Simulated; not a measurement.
Geometry relaxation of MnCu₃ (part 1 of 2)

MnCu₃ (4 atoms in the cell), computed with DFT PBE, scalar-relativistic, plane waves, PAW, spin-polarised.

The structure was made by a generator, so it may or may not be a known phase. Figures and captions count atoms from 1; the log counts them from 0 in places.

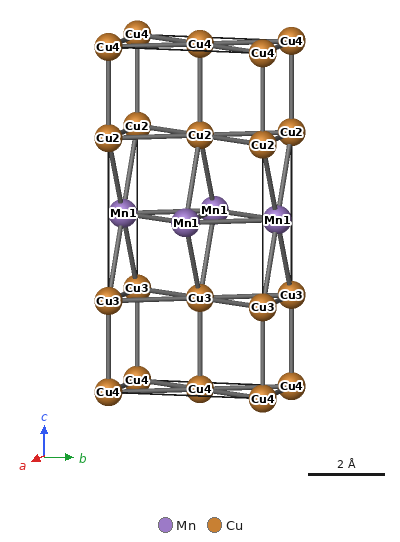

Figure 1. The starting structure (ball-and-stick view of the cell 2 times as large as that of the calculation, set on its symmetry axes, seen slightly off an axis; atoms are numbered from 1 in the order of the input). Near neighbours in the crystal (not all of them lie inside the picture): Mn has 4 Cu at 2.53 Å and 6 Mn at 2.50 to 2.58 Å; Cu has 7 Cu at 2.44 to 2.58 Å and 2 Mn at 2.53 Å; Cu has 8 Cu at 2.44 to 2.58 Å.

Summary:

| quantity | value |
| --- | --- |
| outcome | converged |
| space group (tolerance 0.01 Å) | Cmmm (65) |
| electrons treated | 72 |
| free energy | −23773.1945 eV |
| Fermi energy | 15.534 eV |
| gap on the k-point mesh | none (metallic) |
| net moment of the cell | 2.66 μB |
| integrated absolute moment | 2.83 μB |
| pressure | −0.01 GPa |
| final volume | 51.03 Å³ |
| largest force (length of the vector) at the end | 0.001 eV/Å |
| final cell | a = 2.500 Å, b = 2.500 Å, c = 9.230 Å, α = 90.00°, β = 90.00°, γ = 117.76° |
| hardware | 4 threads of Intel Xeon (Granite Rapids), 192 GiB of memory available, shared host |
| wall time | 80 s (CPU time 5.1 min) |
| peak memory | 1.6 GiB |

The input:
```yaml
crystal:
  lattice:
    - [1.2901783727, -2.1394480751, 0.0]
    - [1.2901783727, 2.1394480751, 0.0]
    - [0.0, 0.0, 9.2317025053]
  atoms:
    - { symbol: Mn, position: [0.5, 0.5, 0.5], spin: 2.65 }
    - { symbol: Cu, position: [0.0, 0.0, 0.7356685157] }
    - { symbol: Cu, position: [0.0, 0.0, 0.2643314843] }
    - { symbol: Cu, position: [0.0, 0.0, 0.0] }
basis:
  ecutwfc: 420
kpoints:
  mp_grid: { grid: [20, 20, 6] }
hamiltonian:
  xc: pbe
scf:
  occupations: { method: gaussian, width: 0.1 }
output:
  forces: true
  stress: true
  eigenvalues: true
  populations: true
  write_density: true
  write_potential: true
  elf: true
  volumetric_format: npy
magnetization:
  spin_polarized: true
relax:
  adjacent_minimum: "off"
  f_tol: 0.01
  max_steps: 80
  cell: { stress_tol: 0.05 }
```

Launch command:
```bash
dft run input.yaml --threads 4 --pin off --max-ram 8192MiB --backend cpu --events-out ev --progress --plain --runs-dir out
```

Output:
```
Engine: dft, x86_64-unknown-linux-gnu
Pseudopotentials: kind: paw
Pseudopotential: Mn, paw, valence charge 15, recommended cutoff 420 eV (normal), Mn.paw
Pseudopotential: Cu, paw, valence charge 19, recommended cutoff 420 eV (normal), Cu.paw
Functional definition: PBE
  parameter kappa = 0.804
  parameter beta = 0.06672455060314922
  exchange = pbe_x(kappa = kappa, mu = beta*pi^2/3)
  correlation = pbe_c(beta = beta)
Crystal: 4 atoms, lattice volume = 50.964 Å³
Basis set: ecut = 420 eV, 977 PW (Γ), exchange–correlation on 36×36×128 points (8 copies of the dense FFT grid, shifted against one another)
Bands: 45, of which v1, the nominal top of the filled ones, is band 36 counted from 1 (35 counted from 0)
Symmetry: 8 space group operations
Space group: Cmmm (ITA 65), of the structure as read, at distance tolerance 3.7e-5 Å
Magnetic group: BNS 65.481 (UNI 579), of the structure as read, at distance tolerance 3.7e-5 Å
k-points: 444 of 2400
Non-local potential: Mn, projectors of the file, l = 0: 3, l = 1: 2, l = 2: 3, l = 3: 1
Non-local potential: Cu, projectors of the file, l = 0: 3, l = 1: 2, l = 2: 3, l = 3: 1
PAW form: soft (Blöchl's): semilocal exchange-correlation on the pseudo side does not see the compensation charge
PAW one-centre angular grid: Mn, 590 points (default); XC on 64 Gauss nodes
PAW one-centre angular grid: Cu, 590 points (default); XC on 64 Gauss nodes
Initial density: superposition of atomic densities (chi_scale 0.1, normalization cell)
Starting moments: Σ|m| = 2.65 μB on 1 of 4 sites
Initial wavefunctions: pseudopotential atomic-orbital guess
Functional: x = pbe(κ = 0.804, μ = 0.2195149727645171), c = pbe(β = 0.06672455060314922)
SCF iter   1: F=—  HF=-23776.123760 eV  |F-HF|=—  |Δ(HF+E_count)|=         —  Δρ=1.65e-1 (↑1.42e-1 ↓1.65e-1)  dr2=5.25e1  dr2_m=1.75e-1  M=2.519 μB ∫|m|=2.615 μB  β_m=0.30  ethr=3.10e-3  ⟨swp⟩=5.2  Hψ=125577  notcnv=0  defer=289
Mixer restart at iter 1: flushing history
preconditioner: auto → Kerker (q_TF=auto, 2.890 Å⁻¹)  [metal: Δε(μ)=0.000 eV  Ē_g=7.771 eV  σ=0.100 eV  W_gap=0.00  n_scr=12 (ndim 8)  ℏωp=32.9 eV  f_vac=0.000  D(μ)=5.49/eV (n_scr^D=66)]
spin=Collinear: Kerker preconditioning applied to the charge; magnetization (m = ρ↑ − ρ↓) channel mixes plain (no charge-response kernel on spin).
SCF iter   2: F=—  HF=-23774.375942 eV  |F-HF|=—  |Δ(HF+E_count)|=    1.75e0  Δρ=2.92e-2 (↑2.86e-2 ↓2.92e-2)  dr2=4.38e0  dr2_m=7.90e-2  M=2.481 μB ∫|m|=2.589 μB  β_m=0.30  ethr=3.10e-3  ⟨swp⟩=3.0  Hψ=89090  notcnv=0  defer=2574
SCF iter   3: F=—  HF=-23773.679790 eV  |F-HF|=—  |Δ(HF+E_count)|=   6.96e-1  Δρ=3.69e-2 (↑2.76e-2 ↓3.69e-2)  dr2=8.23e0  dr2_m=4.71e-2  M=2.515 μB ∫|m|=2.632 μB  β_m=0.37  ethr=3.10e-3  ⟨swp⟩=2.2  Hψ=65424  notcnv=0  defer=2678
SCF iter   4: F=—  HF=-23773.363921 eV  |F-HF|=—  |Δ(HF+E_count)|=   3.16e-1  Δρ=2.18e-2 (↑1.75e-2 ↓2.18e-2)  dr2=2.93e0  dr2_m=3.64e-3  M=2.495 μB ∫|m|=2.639 μB  β_m=0.36  ethr=3.10e-3  ⟨swp⟩=2.2  Hψ=51261  notcnv=0  defer=2656
SCF iter   5: F=—  HF=-23773.165013 eV  |F-HF|=—  |Δ(HF+E_count)|=   1.99e-1  Δρ=1.68e-2 (↑1.40e-2 ↓1.68e-2)  dr2=1.51e0  dr2_m=3.63e-3  M=2.443 μB ∫|m|=2.600 μB  β_m=0.37  ethr=3.10e-3  ⟨swp⟩=2.1  Hψ=51478  notcnv=0  defer=2583
SCF iter   6: F=—  HF=-23773.146772 eV  |F-HF|=—  |Δ(HF+E_count)|=   1.82e-2  Δρ=1.13e-2 (↑9.51e-3 ↓1.13e-2)  dr2=2.15e-1  dr2_m=1.42e-3  M=2.448 μB ∫|m|=2.603 μB  β_m=0.53  ethr=2.09e-3  ⟨swp⟩=2.0  Hψ=47351  notcnv=0  defer=2568
SCF iter   7: F=—  HF=-23773.196352 eV  |F-HF|=—  |Δ(HF+E_count)|=         —  Δρ=7.13e-3 (↑5.56e-3 ↓7.13e-3)  dr2=2.10e-2  dr2_m=1.68e-2  M=2.578 μB ∫|m|=2.729 μB  β_m=0.53  ethr=2.99e-4  ⟨swp⟩=2.4  Hψ=66862  notcnv=0  defer=2572
SCF iter   8: F=—  HF=-23773.194649 eV  |F-HF|=—  |Δ(HF+E_count)|=   1.70e-3  Δρ=5.11e-3 (↑3.62e-3 ↓5.11e-3)  dr2=1.12e-2  dr2_m=7.94e-3  M=2.600 μB ∫|m|=2.754 μB  β_m=0.62  ethr=2.91e-5  ⟨swp⟩=1.5  Hψ=43361  notcnv=0  defer=2560
SCF iter   9: F=—  HF=-23773.194778 eV  |F-HF|=—  |Δ(HF+E_count)|=   1.29e-4  Δρ=2.20e-3 (↑2.20e-3 ↓1.13e-3)  dr2=9.41e-4  dr2_m=1.15e-3  M=2.652 μB ∫|m|=2.809 μB  β_m=0.82  ethr=1.56e-5  ⟨swp⟩=1.9  Hψ=51209  notcnv=0  defer=2560
SCF iter  10: F=—  HF=-23773.194524 eV  |F-HF|=—  |Δ(HF+E_count)|=   2.53e-4  Δρ=1.22e-3 (↑1.22e-3 ↓7.58e-4)  dr2=9.03e-4  dr2_m=3.04e-4  M=2.658 μB ∫|m|=2.815 μB  β_m=0.69  ethr=1.31e-6  ⟨swp⟩=2.0  Hψ=62285  notcnv=0  defer=2562
SCF iter  11: F=—  HF=-23773.194415 eV  |F-HF|=—  |Δ(HF+E_count)|=   1.09e-4  Δρ=3.80e-4 (↑3.80e-4 ↓1.97e-4)  dr2=8.89e-5  dr2_m=2.75e-5  M=2.654 μB ∫|m|=2.811 μB  β_m=0.84  ethr=1.25e-6  ⟨swp⟩=1.0  Hψ=40005  notcnv=0  defer=2561
SCF iter  12: F=—  HF=-23773.194414 eV  |F-HF|=—  |Δ(HF+E_count)|=   7.73e-7  Δρ=7.25e-5 (↑7.25e-5 ↓6.70e-5)  dr2=1.94e-5  dr2_m=6.49e-8  M=2.654 μB ∫|m|=2.811 μB  β_m=0.82  ethr=1.23e-7  ⟨swp⟩=1.9  Hψ=41469  notcnv=0  defer=2561
SCF iter  13: F=—  HF=-23773.194414 eV  |F-HF|=—  |Δ(HF+E_count)|=   2.44e-9  Δρ=6.47e-5 (↑3.88e-5 ↓6.47e-5)  dr2=6.80e-6  dr2_m=2.92e-7  M=2.654 μB ∫|m|=2.811 μB  β_m=0.91  ethr=2.70e-8  ⟨swp⟩=2.4  Hψ=57163  notcnv=0  defer=2561
SCF iter  14: F=—  HF=-23773.194414 eV  |F-HF|=—  |Δ(HF+E_count)|=   6.61e-8  Δρ=3.52e-5 (↑2.99e-5 ↓3.52e-5)  dr2=2.22e-6  dr2_m=7.43e-9  M=2.653 μB ∫|m|=2.811 μB  β_m=0.75  ethr=9.45e-9  ⟨swp⟩=2.0  Hψ=54906  notcnv=0  defer=2561
SCF iter  15: F=—  HF=-23773.194414 eV  |F-HF|=—  |Δ(HF+E_count)|=   1.61e-7  Δρ=1.68e-5 (↑1.68e-5 ↓1.67e-5)  dr2=4.69e-7  dr2_m=1.01e-9  M=2.653 μB ∫|m|=2.811 μB  β_m=0.62  ethr=3.08e-9  ⟨swp⟩=2.1  Hψ=51212  notcnv=0  defer=2561
SCF iter  16: F=—  HF=-23773.194414 eV  |F-HF|=—  |Δ(HF+E_count)|=   6.07e-8  Δρ=6.46e-6 (↑6.46e-6 ↓4.08e-6)  dr2=1.37e-7  dr2_m=2.08e-9  M=2.654 μB ∫|m|=2.811 μB  β_m=0.66  ethr=6.51e-10  ⟨swp⟩=2.0  Hψ=52723  notcnv=0  defer=2561
SCF iter  17: F=—  HF=-23773.194414 eV  |F-HF|=—  |Δ(HF+E_count)|=   4.33e-9  Δρ=2.39e-6 (↑1.34e-6 ↓2.39e-6)  dr2=2.58e-9  dr2_m=1.08e-9  M=2.654 μB ∫|m|=2.811 μB  β_m=0.83  ethr=1.91e-10  ⟨swp⟩=1.7  Hψ=40941  notcnv=0  defer=2561
SCF iter  18: F=-23773.194414 eV  HF=-23773.194414 eV  |F-HF|=6.12e-9  |Δ(HF+E_count)|=   2.06e-9  Δρ=1.41e-6 (↑1.41e-6 ↓1.15e-6)  dr2=6.44e-9  dr2_m=2.16e-11  M=2.654 μB ∫|m|=2.811 μB  ethr=3.58e-12  ⟨swp⟩=10.7  Hψ=252589  notcnv=0
SCF 1 converged in 18 iterations: F = -23773.194414 eV  dr2 = 6.44e-9
  greatest PAW one-centre occupation: 1.001 electrons in one spin orbital (limit 2), on the Mn atom at site 0 (counted from 0), in its partial waves of l = 1
relax step   1: F+E_penalty+E_count = -23773.19441404 eV  Δ(F+E_penalty+E_count) = +0.000e0 eV  max|allowed force component| = 2.559e-5 eV/Å  Δτ_max = 0.0000 Å  P = +0.155 GPa  Ω = 50.964 Å³  (18 SCF iters, dr2 threshold 1.00e-7 eV, accepted)
Crystal: 4 atoms, lattice volume = 50.996 Å³
Basis set: ecut = 420 eV, 985 PW (Γ), exchange–correlation on 36×36×128 points (8 copies of the dense FFT grid, shifted against one another)
Initial density: handed on by an earlier stage of this run
Starting moments: Σ|m| = 2.65 μB on 1 of 4 sites; this step starts from the density that it was given
Initial wavefunctions: those handed on with the density
iter 1 solved again at ethr=2.98e-8 eV; its pass at ethr=3.10e-3 eV (dr2=2.15e-5 eV) is discarded
SCF iter   1: F=—  HF=-23773.194440 eV  |F-HF|=—  |Δ(HF+E_count)|=         —  Δρ=2.37e-4 (↑2.37e-4 ↓1.63e-4)  dr2=2.26e-5  dr2_m=1.23e-5  M=2.657 μB ∫|m|=2.814 μB  β_m=0.65  ethr=2.98e-8  ⟨swp⟩=2.0  Hψ=158856  notcnv=0
preconditioner: auto → none  [metal: Δε(μ)=0.000 eV  Ē_g=8.731 eV  σ=0.100 eV  W_gap=0.00  n_scr=6 (ndim 8)  ℏωp=32.9 eV  f_vac=0.000  D(μ)=2.37/eV (n_scr^D=12)]
SCF iter   2: F=—  HF=-23773.194459 eV  |F-HF|=—  |Δ(HF+E_count)|=   1.91e-5  Δρ=2.88e-4 (↑2.71e-4 ↓2.88e-4)  dr2=1.71e-4  dr2_m=2.13e-6  M=2.655 μB ∫|m|=2.812 μB  β_m=0.28  ethr=2.98e-8  ⟨swp⟩=2.0  Hψ=70764  notcnv=0  recentre
SCF iter   3: F=—  HF=-23773.194436 eV  |F-HF|=—  |Δ(HF+E_count)|=   2.35e-5  Δρ=1.16e-4 (↑9.52e-5 ↓1.16e-4)  dr2=3.15e-5  dr2_m=2.86e-6  M=2.656 μB ∫|m|=2.814 μB  β_m=0.23  ethr=2.98e-8  ⟨swp⟩=2.0  Hψ=62867  notcnv=0
SCF iter   4: F=—  HF=-23773.194434 eV  |F-HF|=—  |Δ(HF+E_count)|=   1.68e-6  Δρ=5.33e-5 (↑4.92e-5 ↓5.33e-5)  dr2=1.93e-6  dr2_m=8.96e-7  M=2.656 μB ∫|m|=2.814 μB  β_m=0.23  ethr=2.98e-8  ⟨swp⟩=1.1  Hψ=40087  notcnv=0
SCF iter   5: F=—  HF=-23773.194434 eV  |F-HF|=—  |Δ(HF+E_count)|=   1.65e-7  Δρ=3.46e-5 (↑2.06e-5 ↓3.46e-5)  dr2=2.53e-7  dr2_m=3.01e-7  M=2.656 μB ∫|m|=2.814 μB  β_m=0.26  ethr=2.68e-9  ⟨swp⟩=2.2  Hψ=49985  notcnv=0
SCF iter   6: F=—  HF=-23773.194435 eV  |F-HF|=—  |Δ(HF+E_count)|=   3.73e-7  Δρ=1.62e-5 (↑9.73e-6 ↓1.62e-5)  dr2=7.27e-8  dr2_m=6.94e-8  M=2.656 μB ∫|m|=2.814 μB  β_m=0.31  ethr=3.52e-10  ⟨swp⟩=2.0  Hψ=59493  notcnv=0
SCF iter   7: F=—  HF=-23773.194435 eV  |F-HF|=—  |Δ(HF+E_count)|=   2.76e-7  Δρ=5.01e-6 (↑4.74e-6 ↓5.01e-6)  dr2=3.18e-8  dr2_m=1.93e-9  M=2.656 μB ∫|m|=2.814 μB  β_m=0.46  ethr=1.01e-10  ⟨swp⟩=2.0  Hψ=60122  notcnv=0
SCF iter   8: F=—  HF=-23773.194435 eV  |F-HF|=—  |Δ(HF+E_count)|=   8.78e-8  Δρ=2.60e-6 (↑2.25e-6 ↓2.60e-6)  dr2=2.06e-8  dr2_m=3.30e-10  M=2.656 μB ∫|m|=2.814 μB  β_m=0.61  ethr=4.42e-11  ⟨swp⟩=2.1  Hψ=57220  notcnv=0
SCF iter   9: F=—  HF=-23773.194435 eV  |F-HF|=—  |Δ(HF+E_count)|=   4.78e-8  Δρ=7.64e-6 (↑7.64e-6 ↓7.10e-6)  dr2=2.46e-7  dr2_m=5.83e-10  M=2.656 μB ∫|m|=2.814 μB  β_m=0.74  ethr=2.86e-11  ⟨swp⟩=2.0  Hψ=56238  notcnv=0
SCF iter  10: F=-23773.194435 eV  HF=-23773.194435 eV  |F-HF|=4.32e-8  |Δ(HF+E_count)|=   9.48e-9  Δρ=3.38e-6 (↑3.38e-6 ↓3.01e-6)  dr2=4.45e-8  dr2_m=1.07e-10  M=2.656 μB ∫|m|=2.814 μB  ethr=2.86e-11  ⟨swp⟩=5.0  Hψ=202883  notcnv=0
SCF 2 converged in 10 iterations: F = -23773.194435 eV  dr2 = 4.45e-8
relax step   2: F+E_penalty+E_count = -23773.19443504 eV  Δ(F+E_penalty+E_count) = -2.100e-5 eV  max|allowed force component| = 1.833e-4 eV/Å  Δτ_max = 0.0002 Å  P = +0.080 GPa  Ω = 50.996 Å³  energy of the carried Pulay correction = -1.996e-5 eV  (10 SCF iters, dr2 threshold 1.85e-7 eV, accepted)
Crystal: 4 atoms, lattice volume = 51.032 Å³
iter 1 solved again at ethr=3.55e-8 eV; its pass at ethr=3.10e-3 eV (dr2=2.55e-5 eV) is discarded
SCF iter   1: F=—  HF=-23773.194440 eV  |F-HF|=—  |Δ(HF+E_count)|=         —  Δρ=2.71e-4 (↑2.71e-4 ↓1.80e-4)  dr2=2.67e-5  dr2_m=1.59e-5  M=2.660 μB ∫|m|=2.818 μB  β_m=0.65  ethr=3.55e-8  ⟨swp⟩=2.1  Hψ=159147  notcnv=0
preconditioner: auto → none  [metal: Δε(μ)=0.002 eV  Ē_g=8.725 eV  σ=0.100 eV  W_gap=0.01  n_scr=6 (ndim 8)  ℏωp=32.9 eV  f_vac=0.000  D(μ)=2.37/eV (n_scr^D=12)]
SCF iter   2: F=—  HF=-23773.194458 eV  |F-HF|=—  |Δ(HF+E_count)|=   1.85e-5  Δρ=3.00e-4 (↑2.87e-4 ↓3.00e-4)  dr2=1.55e-4  dr2_m=2.20e-6  M=2.658 μB ∫|m|=2.816 μB  β_m=0.29  ethr=3.55e-8  ⟨swp⟩=2.0  Hψ=70855  notcnv=0  recentre
SCF iter   3: F=—  HF=-23773.194434 eV  |F-HF|=—  |Δ(HF+E_count)|=   2.44e-5  Δρ=1.28e-4 (↑1.05e-4 ↓1.28e-4)  dr2=3.60e-5  dr2_m=3.51e-6  M=2.660 μB ∫|m|=2.818 μB  β_m=0.24  ethr=3.55e-8  ⟨swp⟩=2.0  Hψ=63183  notcnv=0
SCF iter   4: F=—  HF=-23773.194432 eV  |F-HF|=—  |Δ(HF+E_count)|=   1.60e-6  Δρ=5.92e-5 (↑5.78e-5 ↓5.92e-5)  dr2=3.78e-6  dr2_m=1.05e-6  M=2.659 μB ∫|m|=2.817 μB  β_m=0.23  ethr=3.55e-8  ⟨swp⟩=1.1  Hψ=40174  notcnv=0
SCF iter   5: F=—  HF=-23773.194432 eV  |F-HF|=—  |Δ(HF+E_count)|=   1.18e-7  Δρ=3.85e-5 (↑2.28e-5 ↓3.85e-5)  dr2=3.05e-7  dr2_m=3.70e-7  M=2.660 μB ∫|m|=2.818 μB  β_m=0.25  ethr=5.25e-9  ⟨swp⟩=1.4  Hψ=41103  notcnv=0
SCF iter   6: F=—  HF=-23773.194433 eV  |F-HF|=—  |Δ(HF+E_count)|=   4.68e-7  Δρ=1.88e-5 (↑1.12e-5 ↓1.88e-5)  dr2=1.06e-7  dr2_m=9.35e-8  M=2.660 μB ∫|m|=2.818 μB  β_m=0.30  ethr=4.23e-10  ⟨swp⟩=2.0  Hψ=58487  notcnv=0
SCF iter   7: F=—  HF=-23773.194433 eV  |F-HF|=—  |Δ(HF+E_count)|=   3.73e-7  Δρ=6.14e-6 (↑5.72e-6 ↓6.14e-6)  dr2=4.28e-8  dr2_m=3.40e-9  M=2.660 μB ∫|m|=2.818 μB  β_m=0.45  ethr=1.48e-10  ⟨swp⟩=2.0  Hψ=60039  notcnv=0
SCF iter   8: F=—  HF=-23773.194433 eV  |F-HF|=—  |Δ(HF+E_count)|=   1.17e-7  Δρ=3.17e-6 (↑2.39e-6 ↓3.17e-6)  dr2=2.73e-8  dr2_m=6.03e-10  M=2.660 μB ∫|m|=2.818 μB  β_m=0.65  ethr=5.95e-11  ⟨swp⟩=2.1  Hψ=57147  notcnv=0
SCF iter   9: F=—  HF=-23773.194433 eV  |F-HF|=—  |Δ(HF+E_count)|=   4.59e-8  Δρ=1.45e-6 (↑9.77e-7 ↓1.45e-6)  dr2=1.87e-9  dr2_m=1.58e-10  M=2.660 μB ∫|m|=2.818 μB  β_m=0.75  ethr=3.79e-11  ⟨swp⟩=2.0  Hψ=60246  notcnv=0
SCF iter  10: F=-23773.194433 eV  HF=-23773.194433 eV  |F-HF|=3.74e-8  |Δ(HF+E_count)|=   6.68e-9  Δρ=3.17e-6 (↑3.17e-6 ↓2.86e-6)  dr2=3.84e-8  dr2_m=1.01e-10  M=2.660 μB ∫|m|=2.818 μB  ethr=2.59e-12  ⟨swp⟩=4.9  Hψ=204536  notcnv=0
SCF 3 converged in 10 iterations: F = -23773.194433 eV  dr2 = 3.84e-8
relax step   3: F+E_penalty+E_count = -23773.19443337 eV  Δ(F+E_penalty+E_count) = +1.676e-6 eV  max|allowed force component| = 8.016e-4 eV/Å  Δτ_max = 0.0002 Å  P = -0.006 GPa  Ω = 51.032 Å³  energy of the carried Pulay correction = -4.204e-5 eV  (10 SCF iters, dr2 threshold 6.06e-8 eV, accepted)
Initial wavefunctions: pseudopotential atomic-orbital guess (no wavefunctions were taken with the density)
iter 1 solved again at ethr=1.83e-9 eV; its pass at ethr=3.10e-3 eV (dr2=1.32e-6 eV) is discarded
```
